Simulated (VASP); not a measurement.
# 1T-SnS2 monolayer under biaxial strain, part 3 of 7

Aim: strain 1T-SnS2 monolayer in both directions of its plane and follow energy, thickness and gap.

VASP 6.6.1, plane waves and PAW; the level of theory is named at each step.

So far, gap on the k-mesh (eV): step 2 (relaxing the monolayer) 1.64; step 5 (strained, atoms relaxed, biaxial strain -0.04) 1.49.

### 6. Strained, levels with spin-orbit coupling, biaxial strain -0.04

This step: PBE with D3(BJ), spin-orbit coupling; plane waves and PAW (Sn, S) (VASP 6.6.1).

A static run with spin-orbit coupling gives the gap and the vacuum level at this strain.

INCAR

```
SYSTEM = SnS2
PREC = Normal
ENCUT = 350
EDIFF = 1E-06
NELM = 120
ISMEAR = 0
SIGMA = 0.03
LREAL = .FALSE.
ALGO = Fast
GGA = PE
IVDW = 12
LNONCOLLINEAR = .TRUE.
MAGMOM = 0 0 0 0 0 0 0 0 0
NBANDS = 28
GGA_COMPAT = .FALSE.
LASPH = .TRUE.
LSORBIT = .TRUE.
LWAVE = .FALSE.
LCHARG = .FALSE.
KPAR = 4
IDIPOL = 3
LDIPOL = .TRUE.
DIPOL = 0.5 0.5 0.5
LVHAR = .TRUE.
LVACPOTAV = .TRUE.
```

POSCAR

```
SnS2
1.0
    3.5140965579      0.0000000000      0.0000000000
   -1.7570482789      3.0432968905      0.0000000000
    0.0000000000      0.0000000000     22.0000000000
Sn S
1 2
Direct
    0.0000000000      0.0000000000      0.5000000000
    0.3333333333      0.6666666667      0.4301828405
    0.6666666667      0.3333333333      0.5698171595
```

KPOINTS

```
Automatic mesh
0
Gamma
9 9 1
0 0 0
```

KPOINTS_OPT

```
Line mode
14
Line-mode
Reciprocal
  0.00000000   0.00000000   0.00000000 GAMMA
  0.50000000   0.00000000   0.00000000 M

  0.50000000   0.00000000   0.00000000 M
  0.33333333   0.33333333   0.00000000 K

  0.33333333   0.33333333   0.00000000 K
  0.00000000   0.00000000   0.00000000 GAMMA
```

PAW data sets: Sn and S (PBE family, release 64).

Command:

```bash
> mpirun -np 4 vasp_ncl
```

The program printed:

```text
[... set-up lines as in an earlier step ...]
 entering main loop
       N       E                     dE             d eps       ncg     rms          rms(c)
DAV:   1     0.107393206823E+03    0.10739E+03   -0.39852E+03   688   0.589E+02
DAV:   2     0.209256343264E+01   -0.10530E+03   -0.98325E+02  1028   0.146E+02
DAV:   3    -0.131822507435E+02   -0.15275E+02   -0.15091E+02   852   0.610E+01
DAV:   4    -0.136574035008E+02   -0.47515E+00   -0.47334E+00   956   0.135E+01
DAV:   5    -0.136697468282E+02   -0.12343E-01   -0.12328E-01   912   0.216E+00    0.922E+00
RMM:   6    -0.131769216347E+02    0.49283E+00   -0.58890E-01   733   0.364E+00    0.616E+00
RMM:   7    -0.131213567068E+02    0.55565E-01   -0.58656E-01   764   0.380E+00    0.136E+00
RMM:   8    -0.130980879708E+02    0.23269E-01   -0.57868E-02   806   0.160E+00    0.697E-01
RMM:   9    -0.130962028753E+02    0.18851E-02   -0.14816E-02   850   0.775E-01    0.138E-01
RMM:  10    -0.130957762684E+02    0.42661E-03   -0.21624E-03   855   0.312E-01    0.473E-02
RMM:  11    -0.130958410679E+02   -0.64799E-04   -0.63486E-04   928   0.158E-01    0.245E-02
RMM:  12    -0.130958575600E+02   -0.16492E-04   -0.18472E-04   847   0.811E-02    0.217E-02
RMM:  13    -0.130958748575E+02   -0.17298E-04   -0.39354E-05   891   0.409E-02    0.874E-03
RMM:  14    -0.130959164924E+02   -0.41635E-04   -0.27180E-05   872   0.289E-02    0.683E-03
RMM:  15    -0.130960212130E+02   -0.10472E-03   -0.11007E-05   877   0.181E-02    0.740E-03
RMM:  16    -0.130960950827E+02   -0.73870E-04   -0.21918E-05   921   0.175E-02    0.681E-03
RMM:  17    -0.130961258584E+02   -0.30776E-04   -0.23817E-06   828   0.846E-03    0.115E-03
RMM:  18    -0.130961338089E+02   -0.79506E-05   -0.64362E-07   720   0.373E-03    0.942E-04
RMM:  19    -0.130961395292E+02   -0.57203E-05   -0.29615E-07   665   0.270E-03    0.177E-03
RMM:  20    -0.130961466348E+02   -0.71056E-05   -0.28933E-07   725   0.239E-03    0.982E-04
RMM:  21    -0.130961467585E+02   -0.12374E-06   -0.65803E-08   544   0.145E-03
 [... a notice as in an earlier step ...]

   1 F= -.13849220E+02 E0= -.13849220E+02  d E =-.248876E-22  mag=    -0.0000    -0.0000    -0.0000
 Start KPOINTS_OPT (optional k-point list driver)
k-point batch [1-12\42]
       N       E                     dE             ncg
DAV:   1    -0.290025441516E+03   -0.21374E+04      696
DAV:   2    -0.139689734232E+04   -0.11069E+04     1052
DAV:   3    -0.157592731930E+04   -0.17903E+03      904
DAV:   4    -0.158173411249E+04   -0.58068E+01      984
DAV:   5    -0.158186529851E+04   -0.13119E+00      968
DAV:   6    -0.158186956274E+04   -0.42642E-02      976
DAV:   7    -0.158186965906E+04   -0.96325E-04      960
DAV:   8    -0.158186966359E+04   -0.45268E-05      816
DAV:   9    -0.158186966385E+04   -0.26468E-06      728
[...]
k-point batch [37-42\42]
       N       E                     dE             ncg
DAV:   1     0.198202744161E+04   -0.37070E+03      336
DAV:   2     0.144633006146E+04   -0.53570E+03      536
DAV:   3     0.134829053862E+04   -0.98040E+02      448
DAV:   4     0.134517008998E+04   -0.31204E+01      508
DAV:   5     0.134507927569E+04   -0.90814E-01      512
DAV:   6     0.134507570093E+04   -0.35748E-02      488
DAV:   7     0.134507560757E+04   -0.93357E-04      512
DAV:   8     0.134507560704E+04   -0.52882E-06      404
```

The job ended after 49 s (4 MPI ranks of Intel Xeon Platinum 8559C (Emerald Rapids), shared host; peak memory 1.6 GiB).

Parts of OUTCAR (step 6):

```text
   k-points           NKPTS =     12   k-points in BZ     NKDIM =     12   number of bands    NBANDS=     28

   NELECT =      16.0000    total number of electrons

 dipolmoment           0.000000      0.000000     -0.000000 electrons x Angstroem

 E-fermi :  -3.2521

 k-point     1 :       0.0000    0.0000    0.0000
  band No.  band energies     occupation
    ...
     12      -3.8142      1.00000
     13      -3.5146      1.00000
     14      -3.5146      1.00000
     15      -3.4627      1.00000
     16      -3.4627      1.00000
     17      -0.6695      0.00000
     18      -0.6695      0.00000
     19       0.6769      0.00000
     20       0.6769      0.00000
     21       2.0998      0.00000
    ...

 Edisp (eV)   -0.75307

  Total       2.95428     2.95428    -0.04987     0.00000     0.00000    -0.00000
  in kB      20.11785    20.11785    -0.33961     0.00000     0.00000    -0.00000
  external pressure =       13.30 kB  Pullay stress =        0.00 kB

 POSITION                                       TOTAL-FORCE (eV/Angst)
 -----------------------------------------------------------------------------------
      0.00000      0.00000     11.00000        -0.000000      0.000000      0.000000
     -0.00000      2.02886      9.46402        -0.000000      0.000000      0.011254
      1.75705      1.01443     12.53598         0.000000     -0.000000     -0.011254
 -----------------------------------------------------------------------------------
    total drift:                               -0.000000      0.000000      0.000000

  FREE ENERGIE OF THE ION-ELECTRON SYSTEM (eV)
  ---------------------------------------------------
  free  energy   TOTEN  =       -13.8492196120 eV

  energy  without entropy=      -13.8492196120  energy(sigma->0) =      -13.84921961

 vacuum level on the upper side and lower side of the slab         2.901         2.901

 Spin-Orbit-Coupling matrix elements
 Ion:    1  E_soc:     -0.0508899
 Ion:    2  E_soc:     -0.0021667
 Ion:    3  E_soc:     -0.0021667

[... 6 parts as in an earlier step ...]

[... 9 further parts left out ...]
```

LASPH is switched on together with spin-orbit coupling, so the change from the scalar run holds both.

Numbers from this step:

| Item | Value |
| --- | --- |
| electronic cycles | 21 |
| free energy (TOTEN) | -13.85 eV |
| Fermi energy | -3.252 eV |
| least gap on mesh and path | 1.427 eV |
| least direct gap on mesh and path | 1.852 eV |
| vacuum levels | 2.901, 2.901 eV |
| ionisation potentials of the upper and lower face | 6.355, 6.355 eV |
| electron affinities of the upper and lower face | 4.928, 4.928 eV |

On-site spin-orbit energy by atom:

```
atom  on-site spin-orbit energy (eV)
 Sn1                         -0.0509
  S2                         -0.0022
  S3                         -0.0022
```

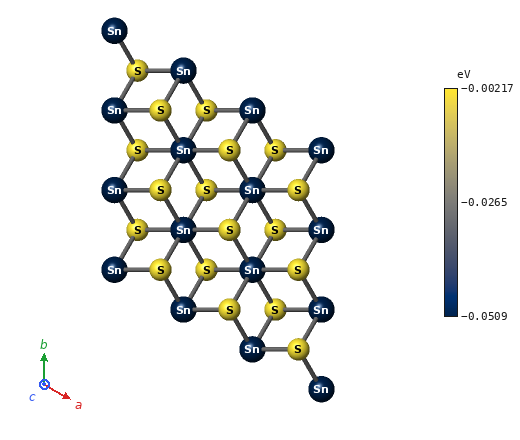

Atoms coloured by on-site spin-orbit energy. 3×3×1 cells are drawn. Some periodic images of atoms are drawn too.

Electronic bands along the path, in eV, zero at the valence-band top; v1 is the highest filled band, c1 the lowest empty one:

| point | v4 | v3 | v2 | v1 | c1 | c2 | c3 | c4 |
| --- | --- | --- | --- | --- | --- | --- | --- | --- |
| Γ | -0.06 | -0.06 | -0.01 | -0.01 | 2.78 | 2.78 | 4.13 | 4.13 |
| M | -1.01 | -1.01 | -0.43 | -0.43 | 1.43 | 1.43 | 4.58 | 4.58 |
| K | -1.17 | -1.17 | -1.16 | -1.16 | 2.39 | 2.39 | 5.44 | 5.44 |
| Γ | -0.06 | -0.06 | -0.01 | -0.01 | 2.78 | 2.78 | 4.13 | 4.13 |

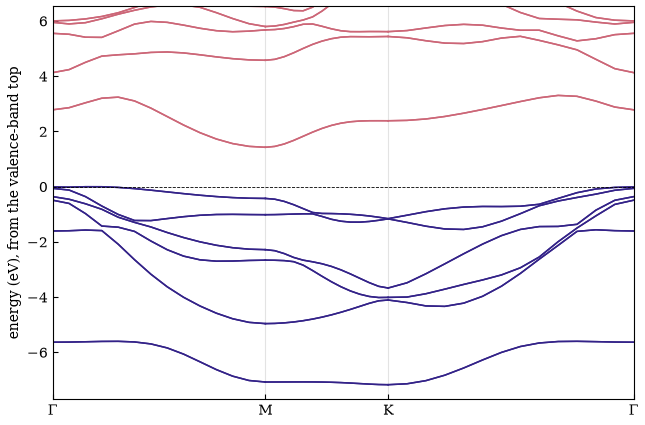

Electronic bands along the path; lines of filled and empty bands in two colours.

Zero at the Fermi level. The planar average of the electrostatic potential by height:

| height (Å) | planar average of the electrostatic potential (eV) |
| --- | --- |
| 0 | 6.15 |
| 2 | 6.15 |
| 4 | 6.15 |
| 6 | 6.15 |
| 8 | 5.73 |
| 10 | -6.72 |
| 12 | -6.72 |
| 14 | 5.73 |
| 16 | 6.15 |
| 18 | 6.15 |
| 20 | 6.15 |

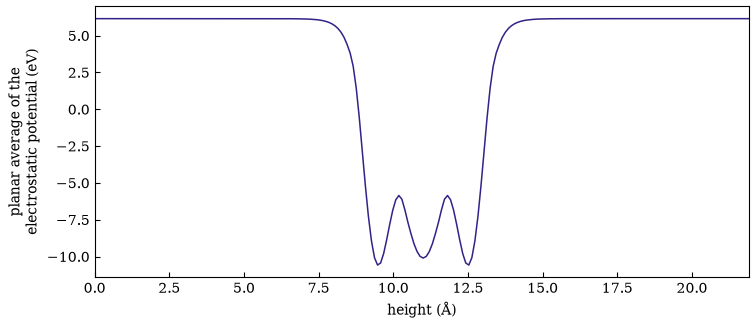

Planar average of the electrostatic potential against height.

### 7. Strained, atoms relaxed, biaxial strain -0.03

This step: PBE with D3(BJ); plane waves and PAW (Sn, S) (VASP 6.6.1).

INCAR

```
SYSTEM = SnS2
PREC = Normal
ENCUT = 350
EDIFF = 1E-06
NELM = 120
ISMEAR = 0
SIGMA = 0.03
LREAL = .FALSE.
ALGO = Fast
GGA = PE
IVDW = 12
NBANDS = 14
LORBIT = 11
LWAVE = .FALSE.
LCHARG = .FALSE.
KPAR = 4
IBRION = 2
NSW = 30
ISIF = 2
EDIFFG = -0.015
POTIM = 0.4
MAXMIX = 40
IDIPOL = 3
LDIPOL = .TRUE.
DIPOL = 0.5 0.5 0.5
```

POSCAR

```
SnS2
1.0
    3.5507017304      0.0000000000      0.0000000000
   -1.7753508652      3.0749978998      0.0000000000
    0.0000000000      0.0000000000     22.0000000000
Sn S
1 2
Direct
    0.0000000000      0.0000000000      0.5000000000
    0.3333333333      0.6666666667      0.4325208170
    0.6666666667      0.3333333333      0.5674791830
```

KPOINTS is that of step 6.

Command:

```bash
> mpirun -np 4 vasp_std
```

The program printed:

```text
[... set-up lines as in an earlier step ...]
 entering main loop
       N       E                     dE             d eps       ncg     rms          rms(c)
DAV:   1     0.107293829416E+03    0.10729E+03   -0.41413E+03   336   0.596E+02
DAV:   2    -0.697885933571E+00   -0.10799E+03   -0.99098E+02   580   0.135E+02
DAV:   3    -0.133710695800E+02   -0.12673E+02   -0.12504E+02   450   0.573E+01
DAV:   4    -0.136993601543E+02   -0.32829E+00   -0.32759E+00   426   0.114E+01
[...]
RMM:  15    -0.131089251153E+02   -0.54861E-04   -0.99457E-06   303   0.131E-02    0.964E-03
RMM:  16    -0.131089649112E+02   -0.39796E-04   -0.38335E-06   271   0.945E-03    0.248E-03
RMM:  17    -0.131089658353E+02   -0.92414E-06   -0.68090E-07   246   0.391E-03
   1 F= -.13853881E+02 E0= -.13853881E+02  d E =-.138539E+02
[...]
2 F= -.13867249E+02 E0= -.13867249E+02  d E =-.133680E-01
[...]
3 F= -.13871797E+02 E0= -.13871797E+02  d E =-.179159E-01
[...]
4 F= -.13871848E+02 E0= -.13871848E+02  d E =-.179673E-01
[...]
reached required accuracy - stopping structural energy minimisation
```

Elapsed: 14 s, on 4 MPI ranks; peak memory 0.74 GiB; 50 s of CPU time.

From OUTCAR (step 7):

```text
 Edisp (eV)   -0.73855

 Edisp (eV)   -0.73888

  Total       2.16975     2.16975    -0.01159     0.00000     0.00000    -0.00000
  in kB      14.47232    14.47232    -0.07731     0.00000     0.00000    -0.00000
  external pressure =        9.62 kB  Pullay stress =        0.00 kB

 POSITION                                       TOTAL-FORCE (eV/Angst)
 -----------------------------------------------------------------------------------
      0.00000      0.00000     11.00000         0.000000      0.000000      0.000000
     -0.00000      2.05000      9.47773        -0.000000      0.000000     -0.002410
      1.77535      1.02500     12.52227         0.000000      0.000000      0.002410
 -----------------------------------------------------------------------------------
    total drift:                               -0.000000      0.000000      0.000000

  FREE ENERGIE OF THE ION-ELECTRON SYSTEM (eV)
  ---------------------------------------------------
  free  energy   TOTEN  =       -13.8718484427 eV

  energy  without entropy=      -13.8718484427  energy(sigma->0) =      -13.87184844

[... 2 parts as in an earlier step ...]

[... 2 further parts left out ...]
[key lines of the parts left out:]
E-fermi :  -3.4544
```

Step by step:

```csv
step,energy less that of the first step (eV),largest force (eV/Å)
1,0.0000,0.4808
2,-0.0134,0.2434
3,-0.0179,0.0263
4,-0.0180,0.0024
```

The atoms that moved most (Å):

| atom | dx | dy | dz | length |
| --- | --- | --- | --- | --- |
| S3 | 0.000 | 0.000 | 0.038 | 0.038 |
| S2 | 0.000 | 0.000 | -0.038 | 0.038 |

The relaxed structure:

```
Sn S
1.0
     3.55070    0.00000    0.00000
    -1.77535    3.07500    0.00000
     0.00000    0.00000   22.00000
Sn S
1 2
Direct
  0.00000 0.00000 0.50000
  0.33333 0.66667 0.43081
  0.66667 0.33333 0.56919
```

The run ended after 4 ionic steps, 0.018 eV below its first step, once the forces on the free atoms met EDIFFG = -0.015.

### 8. Strained, levels with spin-orbit coupling, biaxial strain -0.03

This step: PBE with D3(BJ), spin-orbit coupling; plane waves and PAW (Sn, S) (VASP 6.6.1).

INCAR

```
SYSTEM = SnS2
PREC = Normal
ENCUT = 350
EDIFF = 1E-06
NELM = 120
ISMEAR = 0
SIGMA = 0.03
LREAL = .FALSE.
ALGO = Fast
GGA = PE
IVDW = 12
LNONCOLLINEAR = .TRUE.
MAGMOM = 0 0 0 0 0 0 0 0 0
NBANDS = 28
GGA_COMPAT = .FALSE.
LASPH = .TRUE.
LSORBIT = .TRUE.
LWAVE = .FALSE.
LCHARG = .FALSE.
KPAR = 4
IDIPOL = 3
LDIPOL = .TRUE.
DIPOL = 0.5 0.5 0.5
LVHAR = .TRUE.
LVACPOTAV = .TRUE.
```

POSCAR

```
SnS2
1.0
    3.5507017304      0.0000000000      0.0000000000
   -1.7753508652      3.0749978998      0.0000000000
    0.0000000000      0.0000000000     22.0000000000
Sn S
1 2
Direct
    0.0000000000      0.0000000000      0.5000000000
    0.3333333333      0.6666666667      0.4308056974
    0.6666666667      0.3333333333      0.5691943026
```

KPOINTS is that of step 7.

KPOINTS_OPT is that of step 6.

Command:

```bash
> mpirun -np 4 vasp_ncl
```

The program printed:

```text
[... set-up lines as in an earlier step ...]
 entering main loop
       N       E                     dE             d eps       ncg     rms          rms(c)
DAV:   1     0.108342158193E+03    0.10834E+03   -0.40338E+03   688   0.593E+02
DAV:   2     0.273590989322E+01   -0.10561E+03   -0.99496E+02  1052   0.142E+02
DAV:   3    -0.132102834238E+02   -0.15946E+02   -0.15731E+02   836   0.619E+01
DAV:   4    -0.137195771866E+02   -0.50929E+00   -0.50722E+00   924   0.139E+01
[...]
RMM:  19    -0.131635352771E+02   -0.47576E-05   -0.28072E-07   663   0.280E-03    0.176E-03
RMM:  20    -0.131635407822E+02   -0.55050E-05   -0.25256E-07   706   0.229E-03    0.894E-04
RMM:  21    -0.131635408987E+02   -0.11657E-06   -0.51374E-08   515   0.135E-03
 [... a notice as in an earlier step ...]

   1 F= -.13902423E+02 E0= -.13902423E+02  d E =-.831004E-21  mag=     0.0000     0.0000     0.0000
 Start KPOINTS_OPT (optional k-point list driver)
k-point batch [1-12\42]
       N       E                     dE             ncg
DAV:   1    -0.284882093760E+03   -0.20779E+04      680
DAV:   2    -0.140021535008E+04   -0.11153E+04     1064
DAV:   3    -0.158801310732E+04   -0.18780E+03      856
DAV:   4    -0.159396127690E+04   -0.59482E+01     1036
DAV:   5    -0.159408556703E+04   -0.12429E+00      932
DAV:   6    -0.159408926195E+04   -0.36949E-02      984
DAV:   7    -0.159408936966E+04   -0.10771E-03      956
DAV:   8    -0.159408937419E+04   -0.45355E-05      868
DAV:   9    -0.159408937432E+04   -0.12096E-06      676
[...]
k-point batch [37-42\42]
       N       E                     dE             ncg
DAV:   1     0.186056438565E+04   -0.39749E+03      352
DAV:   2     0.134258905522E+04   -0.51798E+03      504
DAV:   3     0.124802366298E+04   -0.94565E+02      460
DAV:   4     0.124504435443E+04   -0.29793E+01      488
DAV:   5     0.124494140617E+04   -0.10295E+00      524
DAV:   6     0.124493927896E+04   -0.21272E-02      456
DAV:   7     0.124493918037E+04   -0.98598E-04      536
DAV:   8     0.124493917988E+04   -0.48180E-06      404
```

The job ended after 55 s (4 MPI ranks; peak memory 1.6 GiB).

OUTCAR, selected parts (step 8):

```text
 Edisp (eV)   -0.73888

  Total       2.15936     2.15936    -0.00962    -0.00000     0.00000     0.00000
  in kB      14.40304    14.40304    -0.06415    -0.00000     0.00000     0.00000
  external pressure =        9.58 kB  Pullay stress =        0.00 kB

 POSITION                                       TOTAL-FORCE (eV/Angst)
 -----------------------------------------------------------------------------------
      0.00000      0.00000     11.00000        -0.000000      0.000000      0.000000
     -0.00000      2.05000      9.47773        -0.000000      0.000000     -0.001720
      1.77535      1.02500     12.52227         0.000000     -0.000000      0.001720
 -----------------------------------------------------------------------------------
    total drift:                                0.000000      0.000000     -0.000000

  FREE ENERGIE OF THE ION-ELECTRON SYSTEM (eV)
  ---------------------------------------------------
  free  energy   TOTEN  =       -13.9024234760 eV

  energy  without entropy=      -13.9024234760  energy(sigma->0) =      -13.90242348

[... 2 parts as in an earlier step ...]

[... 1 further part left out ...]
[key lines of the parts left out:]
E-fermi :  -3.4201
```

[end of part 3 of 7]

[Lines on the potential files, build, host, timing and source positions are cut from VASP's logs without a mark.]

[Logs are printed without paths, hosts, clocks, repeated set-up lines and the standing remarks that a program may print on its own settings, such as how far it seeks lower states.]

[Hosts, paths, dates, database ids (printed as entryN), source tags and the programs' standing remarks are cut or masked in the printed files.]

[Runs that stopped without an error message from VASP are left out.]

[In band tables of VASP the shares of atoms and orbitals are scaled to a sum of 1 inside the atoms' spheres.]
